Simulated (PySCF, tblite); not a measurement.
# C₅H₈BBr: geometry, infrared bands and NMR shifts

Wanted: the infrared bands and NMR shifts of C₅H₈BBr (`CCC#CB(C)Br`), by calculation.

Computed with tblite 0.8.0 and PySCF 2.14.0, with density-fitted response routines of our own, on a single molecule in the gas phase. Atoms are numbered from 0 throughout.

## (1) The molecule as given

15 atoms, charge 0, multiplicity 1; geometry from: force field or distance geometry start.

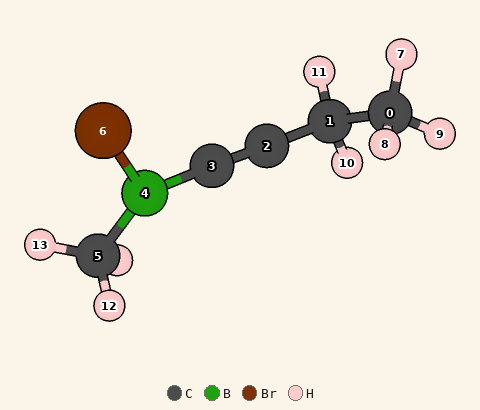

As it starts; carbon dark grey, boron green, bromine brown, hydrogen pink, atoms numbered.

## (2) Relaxing the molecule with GFN2-xTB

The job: settings as JSON, then the geometry in Å.

```
{"job": {"kind": "relax", "xc": "GFN2-xTB", "basis": "xTB"}, "charge": 0, "multiplicity": 1}
C      2.842500     0.083000     0.045100
C      1.837900    -0.615400    -0.825400
C      0.519900    -0.109400    -0.487100
C     -0.613200     0.314900    -0.236700
B     -2.023200     0.825100     0.126000
C     -3.210000    -0.249600     0.253300
Br    -2.413200     2.780200    -0.138200
H      3.435400     0.843400    -0.542300
H      2.447200     0.511200     0.981100
H      3.588700    -0.691300     0.361800
H      1.901700    -1.726900    -0.603200
H      2.054300    -0.479900    -1.875400
H     -3.420600    -0.365600     1.334700
H     -4.126200     0.078300    -0.254900
H     -2.825700    -1.190100    -0.172000
```

Command:

```
> OMP_NUM_THREADS=1 python probes_run.py task.json out
```

This one command runs all jobs of the session in turn.

The log of the run:

```text
step      E/eV     max force
  0    -545.78871    2.456
  1    -545.95075    3.891
  2    -546.06024    1.893
  3    -546.15576    0.706
  4    -546.20250    0.373
  5    -546.21197    0.295
  6    -546.22337    0.231
  7    -546.23269    0.214
  8    -546.23983    0.185
  9    -546.24376    0.150
 10    -546.24670    0.134
 11    -546.24946    0.128
 12    -546.25180    0.118
 13    -546.25354    0.129
 14    -546.25494    0.092
 15    -546.25655    0.105
 16    -546.25899    0.138
 17    -546.26226    0.182
 18    -546.26565    0.169
 19    -546.26875    0.123
 20    -546.27157    0.128
 21    -546.27423    0.170
 22    -546.27710    0.169
 23    -546.27966    0.110
 24    -546.28173    0.119
 25    -546.28390    0.141
 26    -546.28671    0.166
 27    -546.28995    0.145
 28    -546.29289    0.132
 29    -546.29527    0.137
 30    -546.29741    0.128
 31    -546.29933    0.127
 32    -546.30113    0.094
 33    -546.30307    0.131
 34    -546.30573    0.150
 35    -546.31088    0.184
 36    -546.31413    0.126
 37    -546.31668    0.112
 38    -546.31841    0.169
 39    -546.32074    0.181
 40    -546.32366    0.125
 41    -546.32668    0.097
 42    -546.32743    0.100
 43    -546.32941    0.096
 44    -546.33077    0.098
 45    -546.33239    0.090
 46    -546.33349    0.076
 47    -546.33440    0.072
 48    -546.33511    0.089
 49    -546.33575    0.070
 50    -546.33632    0.064
 51    -546.33673    0.044
 52    -546.33691    0.035
 53    -546.33709    0.036
 54    -546.33733    0.039
 55    -546.33759    0.035
 56    -546.33782    0.036
 57    -546.33802    0.032
 58    -546.33827    0.045
 59    -546.33863    0.064
 60    -546.33908    0.065
 61    -546.33953    0.058
 62    -546.33995    0.045
 63    -546.34034    0.049
 64    -546.34075    0.083
 65    -546.34113    0.047
 66    -546.34152    0.039
 67    -546.34181    0.033
 68    -546.34190    0.029
 69    -546.34208    0.023
 70    -546.34222    0.029
 71    -546.34236    0.024
 72    -546.34243    0.026
 73    -546.34248    0.024
 74    -546.34253    0.020
 75    -546.34258    0.015
 76    -546.34262    0.011
 77    -546.34264    0.010
```

The steps of the relaxation: (not every step is listed)

| step | energy from step 0 (eV) | largest force (eV/Å) |
| --- | --- | --- |
| 0 | 0.0000 | 2.4556 |
| 1 | -0.1620 | 3.8908 |
| 2 | -0.2715 | 1.8932 |
| 3 | -0.3670 | 0.7065 |
| 4 | -0.4138 | 0.3730 |
| 5 | -0.4233 | 0.2949 |
| 6 | -0.4347 | 0.2311 |
| 7 | -0.4440 | 0.2139 |
| 8 | -0.4511 | 0.1850 |
| 14 | -0.4662 | 0.0918 |
| 20 | -0.4829 | 0.1278 |
| 26 | -0.4980 | 0.1660 |
| 32 | -0.5124 | 0.0937 |
| 38 | -0.5297 | 0.1691 |
| 44 | -0.5421 | 0.0985 |
| 50 | -0.5476 | 0.0643 |
| 56 | -0.5491 | 0.0364 |
| 62 | -0.5512 | 0.0445 |
| 68 | -0.5532 | 0.0292 |
| 72 | -0.5537 | 0.0262 |
| 73 | -0.5538 | 0.0241 |
| 74 | -0.5538 | 0.0201 |
| 75 | -0.5539 | 0.0150 |
| 76 | -0.5539 | 0.0112 |
| 77 | -0.5539 | 0.0101 |

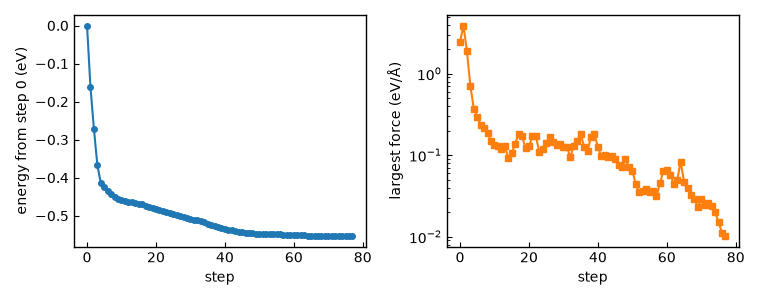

Energy and force, step by step.

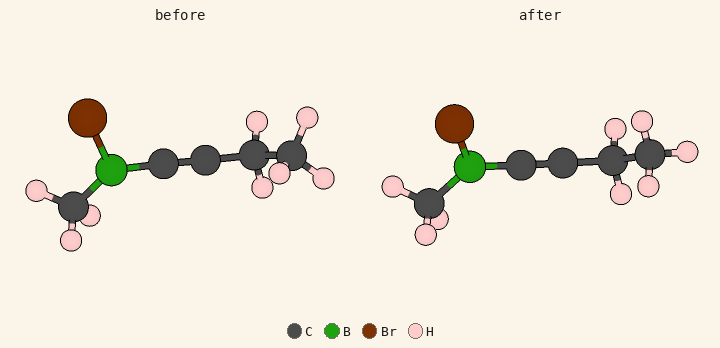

Before and after, at one scale.

Close pairs (by a distance rule), those that changed most:

| bond | before (Å) | after (Å) | change (Å) |
| --- | --- | --- | --- |
| B4–Br6 | 2.011 | 1.895 | -0.116 |
| C3–B4 | 1.543 | 1.496 | -0.046 |
| C0–H7 | 1.129 | 1.088 | -0.041 |
| C1–H10 | 1.135 | 1.094 | -0.041 |
| C0–H9 | 1.121 | 1.088 | -0.033 |
| C0–C1 | 1.502 | 1.530 | +0.029 |
| B4–C5 | 1.606 | 1.578 | -0.029 |
| C2–C3 | 1.236 | 1.210 | -0.026 |

The final coordinates are the input of the step that follows.

## (3) Vibrational analysis with GFN2-xTB

The job: settings as JSON, then the geometry in Å.

```
{"job": {"kind": "ir", "xc": "GFN2-xTB", "basis": "xTB"}, "charge": 0, "multiplicity": 1}
C      2.884187     0.127480     0.040756
C      1.854728    -0.712255    -0.718559
C      0.513473    -0.224020    -0.498327
C     -0.603582     0.195938    -0.300336
B     -1.972116     0.751484    -0.060835
C     -3.230560    -0.166398     0.189290
Br    -2.176287     2.635255    -0.012701
H      2.827022     1.170159    -0.263718
H      2.702410     0.072021     1.111798
H      3.887547    -0.241049    -0.159605
H      1.915040    -1.758291    -0.402371
H      2.059698    -0.671452    -1.793046
H     -3.456062    -0.189726     1.258125
H     -4.127349     0.216206    -0.297986
H     -3.082564    -1.197363    -0.125709
```

The log of the run:

```text
mode    cm-1     km/mol
  1      12.7      0.41
  2      51.9      0.61
  3      54.3      1.26
  4      98.9      0.10
  5     169.5      0.52
  6     199.2      0.38
  7     229.1      2.89
  8     312.8      3.64
  9     360.9      5.17
 10     407.3     24.13
 11     463.8      4.74
 12     505.9      1.57
 13     741.1     38.41
 14     804.5     32.75
 15     815.8     65.12
 16     930.7     61.05
 17     998.4    108.48
 18    1047.5     53.27
 19    1066.9      7.42
 20    1077.8      5.54
 21    1220.3      3.19
 22    1241.0     94.21
 23    1321.0     25.05
 24    1390.9     34.99
 25    1410.2      1.23
 26    1442.2      1.67
 27    1477.4      1.86
 28    1483.6      2.06
 29    1494.5      4.06
 30    1500.7      2.80
 31    2300.1    354.79
 32    2938.6     21.25
 33    2954.0     27.90
 34    2976.9     14.70
 35    3012.1     36.31
 36    3033.9     11.31
 37    3038.0     44.38
 38    3040.0     37.44
 39    3044.5     18.74
```

Hardware: 1 thread of Intel Xeon at 2.70GHz, shared host.

Which atoms move in the most intense modes:

| cm⁻¹ | km/mol | atoms |
| --- | --- | --- |
| 741 | 38.4 | B4 37 %, C1 16 %, H14 12 %, H13 11 % |
| 816 | 65.1 | H12 35 %, H13 16 %, C5 16 %, B4 16 % |
| 931 | 61.0 | H9 17 %, H13 15 %, C5 11 %, C0 11 % |
| 998 | 108.5 | B4 43 %, H14 22 %, C5 19 % |
| 1048 | 53.3 | H11 22 %, B4 19 %, C1 15 %, C0 13 % |
| 1241 | 94.2 | B4 37 %, H10 20 %, C2 14 %, C3 13 % |
| 2300 | 354.8 | C2 52 %, C3 47 % |
| 3038 | 44.4 | H9 69 %, H8 22 % |

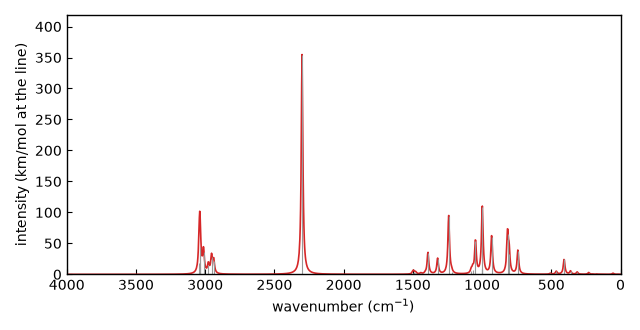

The infrared spectrum from these modes, unscaled. Lines are broadened to a width of 14 cm⁻¹ (Lorentzian).

## (4) NMR shieldings: PBE0/pcSseg-1

Same as in step 3 but for these lines:

```diff
@@ -1,2 +1,2 @@
-{"job": {"kind": "ir", "xc": "GFN2-xTB", "basis": "xTB"}, "charge": 0, "multiplicity": 1}
+{"job": {"kind": "nmr", "xc": "PBE0", "basis": "pcSseg-1"}, "charge": 0, "multiplicity": 1}
 C      2.884187     0.127480     0.040756
```

Level: GIAO PBE0/pcSseg-1 NMR shielding, non-relativistic, gas phase.

The log of the run:

```text
coarse grid: 58192 points
cycle   1  E = -2793.4143826693  dE = -4.773e-01  |g| = 8.127e-01  |ddm| = 3.880e+00
cycle   2  E = -2793.4063645476  dE =  8.018e-03  |g| = 6.034e-01  |ddm| = 9.879e-01
cycle   3  E = -2793.4585492979  dE = -5.218e-02  |g| = 2.690e-01  |ddm| = 6.552e-01
cycle   4  E = -2793.4737035385  dE = -1.515e-02  |g| = 1.109e-01  |ddm| = 2.623e-01
cycle   5  E = -2793.4768202941  dE = -3.117e-03  |g| = 1.080e-02  |ddm| = 9.240e-02
cycle   6  E = -2793.4768510860  dE = -3.079e-05  |g| = 3.663e-03  |ddm| = 1.644e-02
cycle   7  E = -2793.4768546655  dE = -3.580e-06  |g| = 7.869e-04  |ddm| = 4.689e-03
final grid: 123304 points
cycle   8  E = -2793.4768508431  dE =  4.933e-08  |g| = 9.053e-04  |ddm| = 2.250e-03
cycle   9  E = -2793.4768505918  dE =  2.513e-07  |g| = 1.310e-03  |ddm| = 2.011e-03
cycle  10  E = -2793.4768510122  dE = -4.204e-07  |g| = 3.685e-04  |ddm| = 1.329e-03
cycle  11  E = -2793.4768510454  dE = -3.318e-08  |g| = 2.158e-05  |ddm| = 2.535e-04
cycle  12  E = -2793.4768510455  dE = -1.492e-10  |g| = 5.826e-06  |ddm| = 3.314e-05
converged SCF energy = -2793.4768510455

GIAO shielding tensors (ppm)
atom      isotropic    diamagn.    paramagn.     s11        s22        s33       span
  0 C      171.009     247.019     -76.010    158.749    167.691    186.588     27.839
  1 C      169.122     250.015     -80.894    160.162    168.981    178.223     18.061
  2 C       45.011     273.860    -228.849    -27.408     -3.308    165.748    193.157
  3 C       90.199     259.184    -168.985     -3.472      3.211    270.858    274.330
  4 B       37.378     191.965    -154.588    -19.650     23.629    108.154    127.804
  5 C      168.304     251.997     -83.693    145.126    169.638    190.148     45.023
  6 Br    2067.688    3124.844   -1057.156   1324.330   2246.736   2631.998   1307.668
  7 H       30.278      29.792       0.486     26.335     28.928     35.572      9.237
  8 H       30.376      30.298       0.078     26.676     28.789     35.663      8.987
  9 H       30.548      27.284       3.264     26.072     27.615     37.958     11.886
 10 H       29.053      30.218      -1.165     23.727     28.134     35.297     11.570
 11 H       29.050      29.150      -0.100     24.258     27.968     34.923     10.664
 12 H       30.743      28.978       1.765     27.188     28.802     36.240      9.052
 13 H       30.484      27.547       2.938     25.988     30.198     35.267      9.280
 14 H       30.330      31.478      -1.148     25.931     29.423     35.635      9.704
```

It took 55 s on 1 thread of Intel Xeon at 2.70GHz, shared host; peak memory 0.78 GiB.

Shifts follow as δ = σ(reference) − σ, with reference shieldings (ppm) from runs at the same level and on the same kind of geometry: 1H TMS 31.72, 13C TMS 186.9, 11B BF3·OEt2 100.1, 79Br HBr 2622. The references are single molecules in the gas phase. Atoms listed in one row are averaged.

| atoms | environment | σ (ppm) | δ (ppm) | δ scaled to CDCl3 |
| --- | --- | --- | --- | --- |
| C2 | alkyne carbon | 45.0 | 141.9 | 136.6 |
| C3 | alkyne carbon | 90.2 | 96.7 | 92.5 |
| C5 | methyl carbon bonded to B | 168.3 | 18.6 | 16.3 |
| C1 | propargylic sp3 CH2 | 169.1 | 17.8 | 15.5 |
| C0 | methyl carbon | 171.0 | 15.9 | 13.6 |
| H10, H11 | hydrogen on a propargylic sp3 CH2 | 29.05 | 2.67 | 2.62 |
| H7, H8, H9 | hydrogen on a methyl carbon | 30.40 | 1.32 | 1.35 |
| H12, H13, H14 | hydrogen on a methyl carbon bonded to B | 30.52 | 1.20 | 1.23 |
| B4 | boron bonded to 2 C, Br | 37.4 | 62.7 | – |
| Br6 | bromine bonded to B | 2068 | 554 | – |

The scaled column applies a straight-line fit of computed shieldings to shifts measured in CDCl3, with any fitted terms for Cl, Br or S neighbours (root-mean-square error 0.16 ppm for H, 1.9 ppm for C).

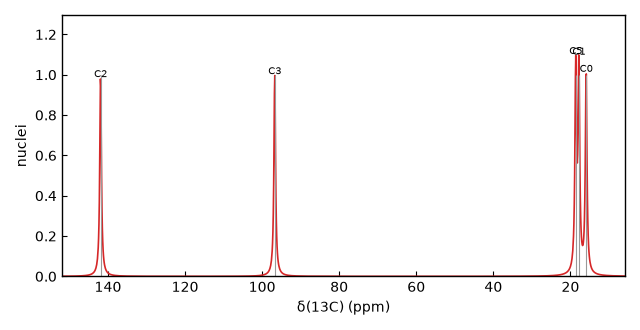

13C lines at the computed shifts, without couplings. Lines are broadened to a width of 0.50 ppm (Lorentzian).

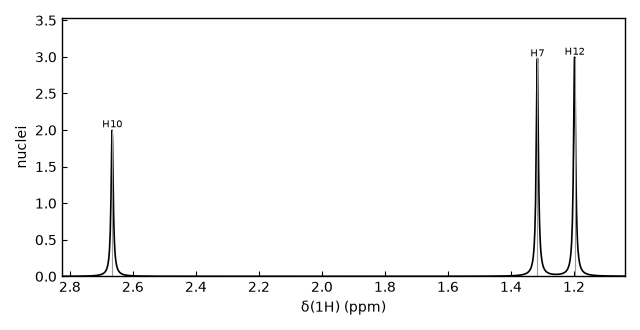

1H lines at the computed shifts, without couplings. Lines are broadened to a width of 0.01 ppm (Lorentzian).

Charges from the same density, by scheme (e):

| atoms | Mulliken | IAO | Hirshfeld | ESP fit |
| --- | --- | --- | --- | --- |
| C0 | -0.28 | -0.41 | -0.11 | -0.25 |
| C1 | -0.22 | -0.27 | -0.04 | 0.15 |
| C2 | -0.08 | 0.03 | 0.00 | -0.02 |
| C3 | -0.26 | -0.19 | -0.15 | -0.37 |
| B4 | 0.46 | 0.15 | 0.16 | 0.43 |
| C5 | -0.49 | -0.57 | -0.20 | -0.44 |
| Br6 | -0.23 | -0.02 | -0.06 | -0.16 |

ESP fit charges:

C0 -0.25; C1 0.15; C2 -0.02; C3 -0.37; B4 0.43; C5 -0.44; Br6 -0.16; H7 0.08; H8 0.09; H9 0.06; H10 0.03; H11 0.05; H12 0.12; H13 0.09; H14 0.13

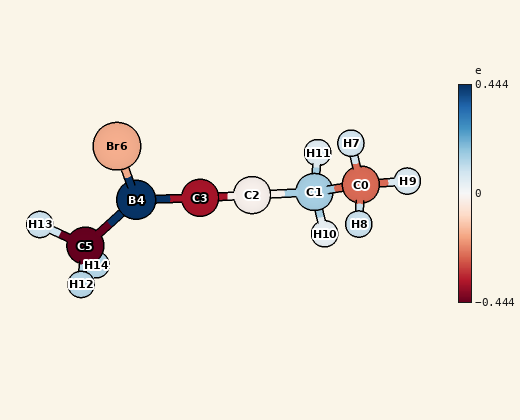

ESP fit charges, as colours on the atoms.

Mayer bond orders: C0–C1 1.06, C1–C2 1.09, C2–C3 2.56, C3–B4 1.11, B4–C5 1.05, B4–Br6 1.08.

## (5) Summary of results

```
                                                              quantity                              value
                             strongest single infrared mode (GFN2-xTB)              2300 cm⁻¹, 355 km/mol
                                          zero-point energy (GFN2-xTB)                      72.4 kcal/mol
                                13C shifts against TMS (PBE0/pcSseg-1)  141.9, 96.7, 18.6, 17.8, 15.9 ppm
1H shifts against TMS (PBE0/pcSseg-1, means over atoms taken as alike)               2.67, 1.32, 1.20 ppm
                           11B shifts against BF3·OEt2 (PBE0/pcSseg-1)                           62.7 ppm
                               79Br shifts against HBr (PBE0/pcSseg-1)                            554 ppm
```

**Reading.** Relaxing lowered the energy by 0.554 eV in 77 steps; the close pair that moved most is B4–Br6, from 2.011 to 1.895 Å. All 39 modes are real, so the xTB geometry is a minimum. The strongest single mode, at 2300 cm⁻¹, moves mainly C2 and C3. GFN2-xTB is a fitted tight-binding method: band positions and strengths are rough. Its intensities can rank the bands wrongly. At PBE0/pcSseg-1: Shielding is most anisotropic at Br6 (span 1308 ppm, paramagnetic term -1057 ppm). Spin-orbit coupling is left out, which matters for shieldings and couplings at and beside the heavy atoms.
